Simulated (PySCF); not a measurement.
C₃H₉NO₃Si

```xyz
17

C     2.7610   -0.6766    0.1421
C     2.2822    0.2993   -0.6050
C     0.8278    0.5495   -0.8569
O     0.0161   -0.4123   -0.2446
Si   -1.5498   -0.2290    0.1467
N    -1.7014    1.1803    1.1281
O    -1.9790   -1.6652    0.7968
O    -2.5476    0.0396   -1.1069
H     2.0999   -1.3759    0.6239
H     3.8173   -0.8141    0.2953
H     2.9377    1.0065   -1.0959
H     0.5637    1.5503   -0.4913
H     0.6384    0.5419   -1.9394
H    -2.6196    1.5190    1.3567
H    -1.0758    1.3066    1.9054
H    -1.3242   -2.1540    1.2863
H    -3.1538   -0.6539   -1.3511
```

Geometry: GFN2-xTB.

All numbers below come from B3LYP/def2-SVPD, SCF density, gas phase in PySCF.

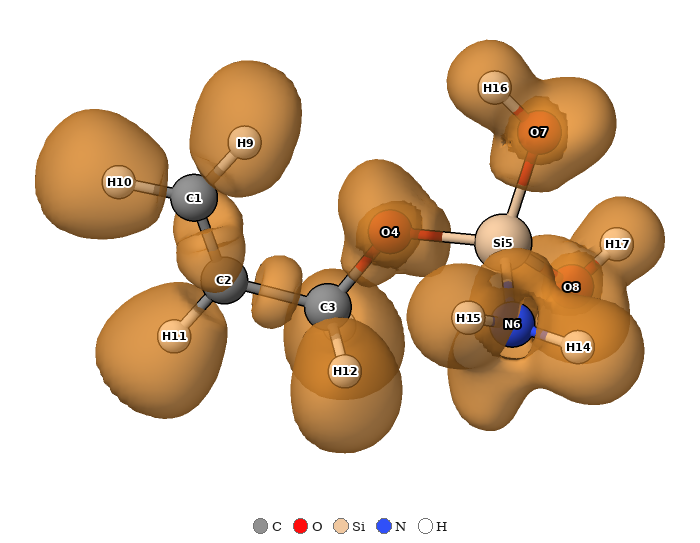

Figure 1. Isosurface of the electron localisation function at 0.75 (orange), seen at a tilt. Only the valence region is drawn (cores and ρ < 0.01 e/Å³ removed).

### Where are the electrons localised?

The surface consists of two regions between bonded C–C atoms (shared pairs), five regions around hydrogen nuclei, one region on O in which the atom's valence shell and bonds are merged, one joined region spread over several atoms (H, N), in which their bonds and any lone pairs are merged and two joined regions spread over several atoms (H, O), in which their bonds and any lone pairs are merged. Profiles from the grid: C–C (1.32 Å): the ELF peaks at about 0.90 between the atoms; a multiple bond. C–O (1.40 Å): the ELF peaks at about 0.90 between the atoms; a polar covalent bond.

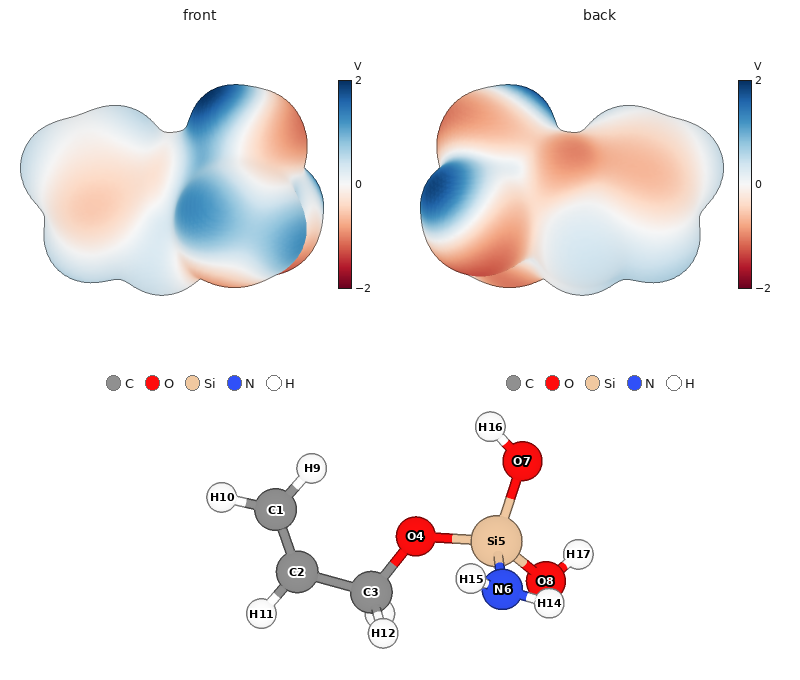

Figure 2. The electrostatic potential painted on the density surface at 0.001 e/bohr³, seen from the front and from behind; the colour scale runs from red (negative) to blue (positive). The bare structure is drawn below in the same view.

### Where is the surface potential most negative and most positive?

The most negative region (about −1.2 V) lies over O8, the most positive (about +1.9 V) over H16 and H17. O8 is a likely acceptor of a hydrogen bond.

### How polar is the molecule by this calculation?

Its dipole moment is 1.14 D.

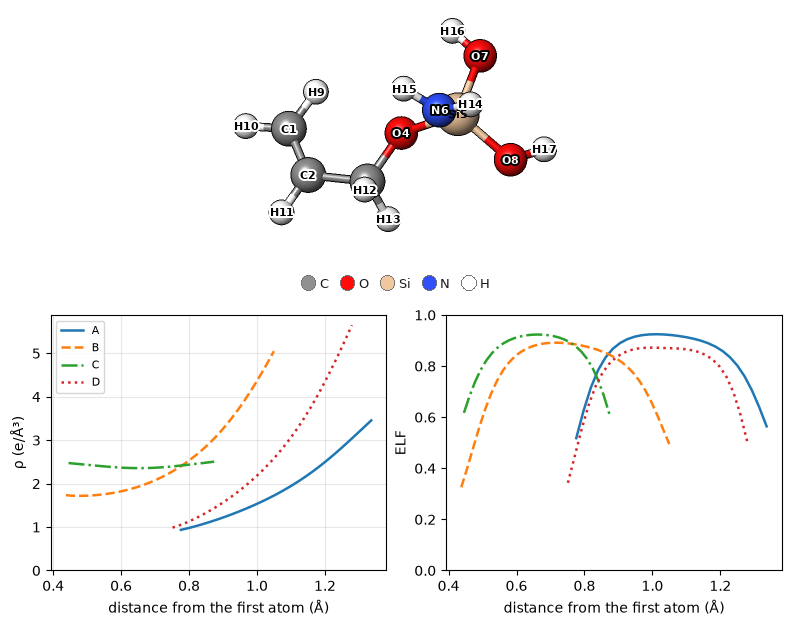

Figure 3. Total electron density and ELF along straight lines between neighbouring atoms. The curves leave out the atomic cores. The structure is drawn too.

### Which curve belongs to which contact (C–C, C–O, Si–N and Si–O)? The first atom named is at distance zero.

Curve A: Si–N (1.72 Å): ρ is about 1.1 e/Å³ halfway; the ELF peaks at about 0.90 between the atoms (a shared but strongly polarised pair). Curve B: C–O (1.40 Å): ρ is about 2.1 e/Å³ halfway, with its minimum of 1.7 e/Å³ about 0.5 Å from C; the ELF peaks at about 0.90 between the atoms, as expected for a shared but strongly polarised pair. Curve C: C–C (1.32 Å): ρ at the midpoint is about 2.4 e/Å³; the ELF peaks at about 0.90 between the atoms (a multiple bond). Curve D: Si–O (1.62 Å): ρ at the midpoint is about 1.2 e/Å³; the ELF peaks at about 0.85 between the atoms (a short, strongly polar bond).

Run time: the TDDFT B3LYP/def2-SVPD run behind this (17 atoms in its input) took 66 s on one thread of Arm Neoverse V2, with a peak memory of 1 GiB. The host was shared with other jobs.
